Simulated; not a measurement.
## Band gap of BAs (honeycomb bilayer) from density functionals to GW

Wanted: a ladder of band gaps for BAs (honeycomb bilayer), from density functionals to G0W0.

Method: density functionals, hybrids and G0W0, plane waves, PAW.

## (1) Set-up

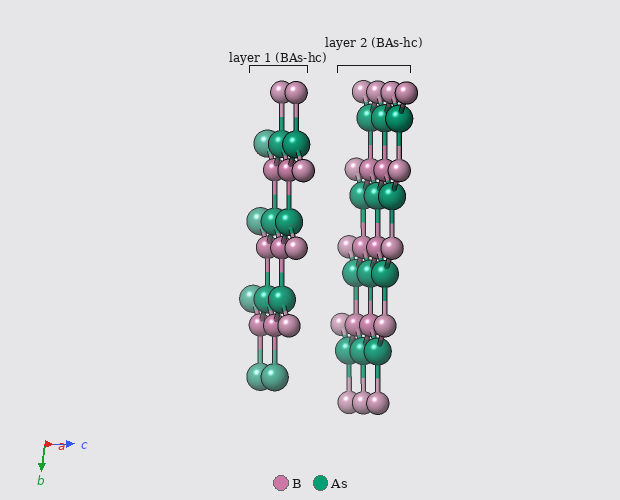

Start, viewed from the side, with the c axis across the page; boron pink, arsenic teal. 2×3×1 cells are drawn. Some periodic images of atoms are drawn too.

The cell holds 4 atoms: 2 B and 2 As. Its edges and angles: a = 3.372 Å, b = 3.372 Å, c = 30.500 Å, α = 90.0°, β = 90.0°, γ = 120.0°. Regions: layer 1 (BAs-hc), 2 atoms (1 B and 1 As); layer 2 (BAs-hc), 2 atoms (1 B and 1 As). Vacuum lies along c.

The structure was relaxed with PBE-D3(BJ). The runs that relaxed it are not among those shown. The Coulomb interaction is cut off across the vacuum.

The logs state that the PAW files were generated under PBE.

## (2) PBE on the 6×6×1 mesh

Levels along a band path and on the mesh show where this functional puts the band edges.

This step: DFT, PBE, plane waves, PAW; PAW set soft_1.

The input, input.yaml:

```yaml
crystal:
  lattice:
    - [3.3724150749, 0.0, 0.0]
    - [-1.6862075375, 2.920597127, 0.0]
    - [0.0, 0.0, 30.5]
  atoms:
    - { symbol: B, position: [0.3333333333, 0.6666666667, 0.4401952518] }
    - { symbol: As, position: [0.6666666667, 0.3333333333, 0.4402614248] }
    - { symbol: B, position: [0.3333333333, 0.6666666667, 0.5598047482] }
    - { symbol: As, position: [0.0, 0.0, 0.5597385752] }
  periodic: [true, true, false]
kpoints:
  mp_grid: { grid: [6, 6, 1] }
  band_path:
    path:
      - [0, 0, 0]
      - [0.5, 0, 0]
      - [0.3333333333333, 0.3333333333333, 0]
      - [0, 0, 0]
    npoints: 10
hamiltonian:
  xc: pbe
  pseudopotentials: { kind: paw, paw: { folder: soft_1 } }
scf:
  occupations: { method: fermi_dirac, width: 0.02 }
  n_extra_bands: 5
output:
  eigenvalues: true
  write_density: true
  write_potential: true
  elf: true
  volumetric_format: npy
```

Run with:

```
dft run input.yaml --threads 4 --pin off --max-ram 17510MiB --backend cpu --events-out ev --progress --plain --runs-dir out
```

Numbers of over 12 decimals in the logs are rounded to 6 here.

The log of the run:

```text
scf.n_extra_bands = 5 over 18 filled bands (N_el = 36.0): the run solves 23 bands
Engine: dft, aarch64-unknown-linux-gnu
Pseudopotentials: kind: paw
Pseudopotential: B, paw, valence charge 3, recommended cutoff 420 eV (normal), soft_1/B.paw
Pseudopotential: As, paw, valence charge 15, recommended cutoff 420 eV (normal), soft_1/As.paw
Functional definition: PBE
  parameter kappa = 0.804
  parameter beta = 0.066725
  exchange = pbe_x(kappa = kappa, mu = beta*pi^2/3)
  correlation = pbe_c(beta = beta)
Crystal: 4 atoms, lattice volume = 300.409 Å³
Basis set: ecut = 420 eV, 5897 PW (Γ)
Bands: 23, of which v1, the nominal top of the filled ones, is band 18 counted from 1 (17 counted from 0)
Symmetry: 12 space group operations
Space group: P-3m1 (ITA 164), of the structure as read, at distance tolerance 6.7e-5 Å
k-points: 7 of 36
Non-local potential: B, projectors of the file, l = 0: 2, l = 1: 2, l = 2: 1
Non-local potential: As, projectors of the file, l = 0: 2, l = 1: 2, l = 2: 3, l = 3: 1
PAW form: soft (Blöchl's): semilocal exchange-correlation on the pseudo side does not see the compensation charge
PAW one-centre angular grid: B, 110 points (default); XC on 64 Gauss nodes
PAW one-centre angular grid: As, 590 points (default); XC on 64 Gauss nodes
Initial density: superposition of atomic densities (neutral atoms: chi_scale 0, normalization atom)
Initial wavefunctions: pseudopotential atomic-orbital guess
Functional: x = pbe(κ = 0.804, μ = 0.219515), c = pbe(β = 0.066725)
SCF iter   1: F=—  HF=-10023.902885 eV  |F-HF|=—  |Δ(HF+E_count)|=         —  Δρ=3.28e-2  dr2=4.43e0  ethr=3.10e-3  ⟨swp⟩=12.3  Hψ=1099  notcnv=0
preconditioner: auto → LDOS  [metal: Δε(μ)=0.000 eV  Ē_g=10.395 eV  σ=0.020 eV  W_gap=0.00  n_scr=18 (ndim 8)  ℏωp=8.6 eV  f_vac=0.729  D(μ)=2.78/eV (n_scr^D=12)  β→1.0]
SCF iter   2: F=—  HF=-10023.726224 eV  |F-HF|=—  |Δ(HF+E_count)|=   1.77e-1  Δρ=2.88e-2  dr2=3.58e0  ethr=3.10e-3  ⟨swp⟩=5.4  Hψ=412  notcnv=0  defer=6
preconditioner: auto → Resta (q_TF=auto, 1.916 Å⁻¹)  ε∞=1.7  [insulator: Δε(μ)=1.331 eV  Ē_g=10.111 eV  σ=0.020 eV  W_gap=1.00  n_scr=18 (ndim 8)  ℏωp=8.6 eV  f_vac=0.738  D(μ)=0.00/eV (n_scr^D=0)  ε∞_Penn≈1.7  vacuum switching on, ρ_ref=7.4e-3 e/Å³  β→0.5]
SCF iter   3: F=—  HF=-10022.631964 eV  |F-HF|=—  |Δ(HF+E_count)|=    1.09e0  Δρ=5.77e-3  dr2=6.57e-2  ethr=3.10e-3  ⟨swp⟩=4.0  Hψ=365  notcnv=0  defer=7
SCF iter   4: F=—  HF=-10022.635521 eV  |F-HF|=—  |Δ(HF+E_count)|=   3.56e-3  Δρ=1.49e-3  dr2=9.44e-3  ethr=1.82e-4  ⟨swp⟩=4.7  Hψ=398  notcnv=0  defer=6
SCF iter   5: F=—  HF=-10022.631507 eV  |F-HF|=—  |Δ(HF+E_count)|=   4.01e-3  Δρ=5.27e-4  dr2=1.15e-3  ethr=2.62e-5  ⟨swp⟩=3.1  Hψ=333  notcnv=0  defer=6
SCF iter   6: F=—  HF=-10022.631262 eV  |F-HF|=—  |Δ(HF+E_count)|=   2.45e-4  Δρ=1.64e-4  dr2=1.50e-4  ethr=3.19e-6  ⟨swp⟩=3.0  Hψ=273  notcnv=0  defer=6
SCF iter   7: F=—  HF=-10022.631262 eV  |F-HF|=—  |Δ(HF+E_count)|=   4.70e-7  Δρ=7.44e-5  dr2=2.84e-5  ethr=4.17e-7  ⟨swp⟩=3.0  Hψ=256  notcnv=0  defer=6
SCF iter   8: F=—  HF=-10022.631261 eV  |F-HF|=—  |Δ(HF+E_count)|=   5.55e-7  Δρ=1.42e-5  dr2=4.30e-7  ethr=7.88e-8  ⟨swp⟩=2.9  Hψ=272  notcnv=0  defer=6
SCF iter   9: F=—  HF=-10022.631262 eV  |F-HF|=—  |Δ(HF+E_count)|=   4.13e-7  Δρ=6.13e-6  dr2=1.66e-7  ethr=2.78e-10  ⟨swp⟩=15.0  Hψ=905  notcnv=0
SCF iter  10: F=-10022.631262 eV  HF=-10022.631262 eV  |F-HF|=6.00e-11  |Δ(HF+E_count)|=   4.05e-8  Δρ=7.08e-7  dr2=1.89e-9  ethr=2.78e-10  ⟨swp⟩=3.4  Hψ=316  notcnv=0
SCF 1 converged in 10 iterations: F = -10022.631262 eV  dr2 = 1.89e-9
[...]
NSCF: frozen V_eff on 31 k-points
WARN: The output density's exchange-correlation potential varies sharply where the density is thin. Do not read a vacuum level from v_tot or v_xc, or from such a field of the output density. On a cell that repeats whose density bears no net charge and no dipole along the vacuum's axis use v_es (v_loc + v_h of the components); under efield.dipole_correction with no amplitude use v_es + v_field, which holds any externa [...]
SCF converged after 10 iterations
Free energy (F): -10022.631262 eV
Harris-Foulkes:  -10022.631262 eV  (|F-HF|=6.00e-11)
Internal energy: -10022.631199 eV  (E = F + TS)
E sigma→0 (E₀):  -10022.631230 eV
Entropy (-TS):   -0.000063 eV (-0.016 meV/atom)
Fermi energy:    -4.846827 eV
--- Per-component energies (eV) ---
  E_band       = -984.592191
  E_kinetic    = 289.409961
  E_local      = -69729.922138  (includes V_loc(G=0)·N_el)
  E_nonlocal   = -768.127198
  E_hartree    = 34838.415134
  E_xc         = -203.837413
  E_vxc        = -221.233555  (∫ρ·V_xc dr)
  E_paw        = -4184.390268  (= ΣΔE_a)
  E_vpaw       = -231.544830  (= ΣTr[D̂ρ^β])
  E_aug_tail   = 0.000001  (compensation charges beyond the density's cutoff)
  E_ewald      = 29735.820722
  E_smearing   = -0.000063  (= −TS)
  E_closure    = -0.000000  (closes the sum)
  Σ components = -10022.631262   (vs F -10022.631262, Δ=0.00e0)
--- Band table (eV; the first three rows and the last of 7) ---
  k-point 0: bands = [... 14 lower, -6.4846, -6.4846, -6.4440, -6.4440, -1.2509 (-1.2510°), -1.0586 (-1.0588°), -1.0328 (-1.0328°), -0.5605, ... 1 higher]
  k-point 1: bands = [... 14 lower, -8.4304, -7.7692, -7.2101, -7.1264, -1.3570 (-1.3570°), -1.1307 (-1.1307°), -0.7029 (-0.7031°), -0.1143, ... 1 higher]
  k-point 2: bands = [... 14 lower, -8.2089, -8.1051, -7.8109, -6.6176, -2.2517, -2.1222, -1.8554, -1.2104, ... 1 higher]
  k-point 6: bands = [... 14 lower, -10.9728, -10.9728, -4.9865, -4.9865, -4.7210, -3.6626, 1.2281, 1.2281, ... 1 higher]
  ° read free of the cell's end (the report's vacuum.weakly_bound_levels)
```

Wall time 2.9 s (4 threads of Arm Neoverse V1, shared host); peak memory 0.61 GiB; 11 s of CPU time.

This step gave:

```yaml
filled_bands: 18
gap: 0.2655 eV
valence_top_at: K
conduction_bottom_at: K
least_direct_gap: 0.2655 eV
cell_height: 30.50 Å
thickness_between_outer_atoms: 3.648 Å
ionisation_potential_top_face: 4.986 eV
electron_affinity_top_face: 4.721 eV
```

Over mesh and path the gap is 0.265 eV, direct, at k = (0.333, 0.333, 0.000). The program's warnings for this run: xc potential rough in thin density.

## (3) PBE+SOC on the 6×6×1 mesh

This run has two-component orbitals with spin-orbit coupling.

This step: DFT, PBE with spin-orbit coupling, plane waves, PAW; PAW set soft_1.

input.yaml, the sections that differ from step 2:

```yaml
kpoints:
  mp_grid: { grid: [6, 6, 1] }
  band_path:
    path: [[0.0, 0.0, 0.0], [0.5, 0.0, 0.0], [0.3333333333, 0.3333333333, 0.0]]
    npoints: 1
hamiltonian:
  xc: pbe
  pseudopotentials: { kind: paw_fr, paw: { folder: soft_1 } }
scf:
  occupations: { method: fermi_dirac, width: 0.02 }
  n_extra_bands: 10
magnetization:
  noncollinear: true
  spin_orbit: true
# crystal, output: as in step 2
```

The log of the run:

```text
[...]
non-collinear run that drives no moment, with spin-orbit: no starting moment large enough to seed its density (crystal.atoms[].spin), no starting occupations that ask for one, no magnetisation constraint and no magnetic field, so the semilocal B_xc is pinned to zero
Crystal: 4 atoms, lattice volume = 300.409 Å³
Basis set: ecut = 420 eV, 5897 PW (Γ)
Bands: 46, of which v1, the nominal top of the filled ones, is band 36 counted from 1 (35 counted from 0)
Symmetry: 12 space group operations + 12 with time reversal
[...]
k-points: 7 of 36
Projection manifold: j_resolved (fully-relativistic pseudo-atomic orbitals)
[...]
SCF iter   1: F=—  HF=-10024.152047 eV  |F-HF|=—  |Δ(HF+E_count)|=         —  Δρ=3.27e-2  dr2=4.39e0  dr2_m=0.00e0 (ungated)  ethr=3.10e-3  |M|=0.00e0 ∫|m|=0.00e0 μB  |m|>n=0.0e0 m-floor=0.0e0 τ_xc=0.0e0  β_m=1.00  ⟨swp⟩=18.1  Hψ=1266  notcnv=0
[...]
site 2: m = (+0.0000, +0.0000, +0.0000) μB, |m| = 0.0000 μB  (R = 0.80 Å)
  site 3: m = (+0.0000, +0.0000, +0.0000) μB, |m| = 0.0000 μB  (R = 0.80 Å)
Free energy (F): -10022.883947 eV
[...]
Internal energy: -10022.883886 eV  (E = F + TS)
E sigma→0 (E₀):  -10022.883917 eV
Entropy (-TS):   -0.000061 eV (-0.015 meV/atom)
Fermi energy:    -4.846991 eV
[...]
--- Band table (eV; the first three rows and the last of 7) ---
  k-point 0: bands = [... 32 lower, -6.4140, -6.4140, -6.3717, -6.3717, -1.2499 (-1.2500°), -1.2499 (-1.2500°), -1.0571 (-1.0573°), -1.0571 (-1.0573°), ... 6 higher]
  k-point 1: bands = [... 32 lower, -7.2043, -7.2043, -7.1215, -7.1215, -1.3559 (-1.3559°), -1.3559 (-1.3559°), -1.1297 (-1.1297°), -1.1297 (-1.1297°), ... 6 higher]
  k-point 2: bands = [... 32 lower, -7.8012, -7.8012, -6.6152, -6.6152, -2.2509, -2.2509, -2.1225, -2.1225, ... 6 higher]
  k-point 6: bands = [... 32 lower, -4.9880, -4.9880, -4.9867, -4.9867, -4.7205, -4.7205, -3.6622, -3.6622, ... 6 higher]
  ° read free of the cell's end (the report's vacuum.weakly_bound_levels)
[key lines of the parts left out:]
SCF converged after 9 iterations
Magnetization: |M| = 0.0000 μB,  M = (+0.0000, +0.0000, +0.0000) μB
```

Wall time 12 s (4 threads); peak memory 1.3 GiB.

This step gave:

* gap: 0.2662 eV
* valence top at: K
* conduction bottom at: K
* least direct gap: 0.2662 eV
* cell height: 30.50 Å
* thickness between outer atoms: 3.648 Å
* ionisation potential (top face): 4.987 eV
* electron affinity (top face): 4.720 eV

Over mesh and listed points the gap is 0.266 eV, direct, at k = (0.333, 0.333, 0.000). PBE+SOC against PBE: 0.266 − 0.265 = +0.001 eV, with the same mesh, set of files (read in its fully relativistic form for the spin-orbit run) and cutoff, and both edges at the same k points. The spin-orbit run sees mesh and listed points alone, so its gap is an upper bound: the coupling can move an edge off these points, and the change over the zone, its sign included where it is small, is not known. The program's warnings for this run: xc potential rough in thin density.

## (4) HSE06 on the 6×6×1 mesh

HSE06 mixes in a quarter of exact exchange at short range.

This step: DFT, HSE06, plane waves, PAW; PAW set soft_1.

input.yaml, the sections that differ from step 3:

```yaml
hamiltonian:
  xc: hse06
  pseudopotentials: { kind: paw, paw: { folder: soft_1 } }
scf:
  occupations: { method: fixed }
  n_extra_bands: 5
output:
  eigenvalues: true
# crystal, kpoints: as in step 3
# magnetization: removed
```

The log of the run:

```text
[...]
davidson cushion auto → on  (no smearing: the cushion is to keep the highest requested band from converging to the state above it; pin scf.eigensolver.cushion to override)
Crystal: 4 atoms, lattice volume = 300.409 Å³
Basis set: ecut = 420 eV, 5897 PW (Γ)
Bands: 23, of which v1, the nominal top of the filled ones, is band 18 counted from 1 (17 counted from 0)
Symmetry: 12 space group operations
[...]
k-points: 7 of 36
[...]
k-point 0: bands = [... 14 lower, -7.1651, -7.1651, -7.1204, -7.1204, -1.0511, -0.5062, -0.4898, -0.3239, ... 1 higher]
  k-point 1: bands = [... 14 lower, -9.2483, -8.5022, -7.9407, -7.8496, -0.9023, -0.6381, -0.5451, 0.0142, ... 1 higher]
  k-point 2: bands = [... 14 lower, -9.0310, -8.9169, -8.5001, -7.1626, -1.8823, -1.7802, -1.4596, -0.7617, ... 1 higher]
  k-point 6: bands = [... 14 lower, -12.0219, -12.0219, -5.3114, -5.3114, -4.6766, -3.4634, 1.6116, 1.6116, ... 1 higher]
  the weakly bound empty levels are not read free of the cell's end (exact_exchange)
[key lines of the parts left out:]
Free energy (F): -10025.193618 eV
Fermi energy:    -5.311426 eV
```

Run time: 55 s. Hardware: 4 threads; peak memory 3.8 GiB.

Numbers from this step:

| Item | Value |
| --- | --- |
| gap | 0.6348 eV |
| valence top at | K |
| conduction bottom at | K |
| least direct gap | 0.6348 eV |
| ionisation potential (top face) | 5.311 eV |
| electron affinity (top face) | 4.677 eV |
| exact-exchange fraction | 0.25 |

Over mesh and listed points the gap is 0.635 eV, direct, at k = (0.333, 0.333, 0.000). HSE06 against PBE: 0.635 − 0.265 = +0.370 eV. The runs also differ in occupations, so how much of this comes from the functional alone is not known.

## (5) G0W0@PBE, 6×6×1 mesh, 443 empty bands, screening to 75 eV, PAW set soft_1 files

G0W0 replaces the xc potential by a self-energy built once from the orbitals of the start. Levels are corrected in the window of bands that the input names, at points of the mesh.

This step: G0W0 on PBE, plane waves, PAW; PAW set soft_1.

Changes to input.yaml since step 4:

```diff
@@ -13,7 +13,4 @@
   mp_grid: { grid: [6, 6, 1] }
-  band_path:
-    path: [[0.0, 0.0, 0.0], [0.5, 0.0, 0.0], [0.3333333333, 0.3333333333, 0.0]]
-    npoints: 1
 hamiltonian:
-  xc: hse06
+  xc: pbe
   pseudopotentials: { kind: paw, paw: { folder: soft_1 } }
@@ -21,4 +18,8 @@
   occupations: { method: fixed }
-  n_extra_bands: 5
-output:
-  eigenvalues: true
+  convergence: { dr2_threshold: 1.0e-10 }
+gw:
+  n_empty_bands: 443
+  ecut_chi: 75.0
+  qp_bands: [v2, c2]
+  qp_kpoints: band_edges
+  screening: { model: contour_deformation }
```

The log of the run:

```text
[...]
Crystal: 4 atoms, lattice volume = 300.409 Å³
Basis set: ecut = 420 eV, 5897 PW (Γ)
Bands: 22, of which v1, the nominal top of the filled ones, is band 18 counted from 1 (17 counted from 0)
Symmetry: 12 space group operations
[...]
k-points: 7 of 36
[...]
5    20     -2.7409    -7.9893    -4.0268   -12.0752  0.5864    -2.6816    -2.6820  root ?
     6    17     -4.9864   -13.6723     0.8197   -12.7103  0.6125    -5.1331    -5.1287  root
     6    18     -4.9864   -13.6723     0.8197   -12.7103  0.6125    -5.1331    -5.1287  root
     6    19     -4.7211    -7.7756    -3.0553   -10.8466  0.6203    -4.7054    -4.7054  root
     6    20     -3.6627    -7.7163    -3.7330   -11.5295  0.7244    -3.5924    -3.5825  root
[key lines of the parts left out:]
SCF converged after 10 iterations
Free energy (F): -10022.631253 eV
Fermi energy:    -4.986431 eV
```

It took 2.4 min on 4 threads; peak memory 2.6 GiB.

This step gave:

* bands summed: 461
* plane waves in the screening matrix: 469
* G0W0 gap over the corrected points: 0.4233 eV
* k of the valence top: 0.3333, 0.3333, 0
* k of the conduction bottom: 0.3333, 0.3333, 0
* starting gap on the mesh: 0.2653 eV
* Z at the valence top: 0.6125
* Z at the conduction bottom: 0.6203
* least direct G0W0 gap over the corrected points: 0.4233 eV

Over 5 of 7 irreducible mesh points the G0W0 gap is 0.423 eV, direct, at k = (0.333, 0.333, 0.000). The PBE gap of this run on the mesh is 0.265 eV. The two states that bound the G0W0 gap lie that far apart at the start, so the correction of the gap is 0.423 − 0.265 = +0.158 eV. The program marks 5 of the 20 corrected levels as in doubt (Z under floor), neither edge state among them.

(Part 1 of 2 ends here.)

[Paths, hosts, dates, memory and timing lines, banners, echoed tables and standing remarks are left out of the program output.]

[Logs are printed without paths, hosts, clocks, repeated set-up lines and the standing remarks that a program may print on its own settings, such as how far it seeks lower states.]

[Runs of the session that timed out or met a known fault of the program may be left out.]

[Cells called generated may have been cut or substituted from an entry of the Crystallography Open Database or the Materials Project.]

[Hosts, paths, dates, database ids (printed as entryN), source tags and the programs' standing remarks are cut or masked in the printed files.]
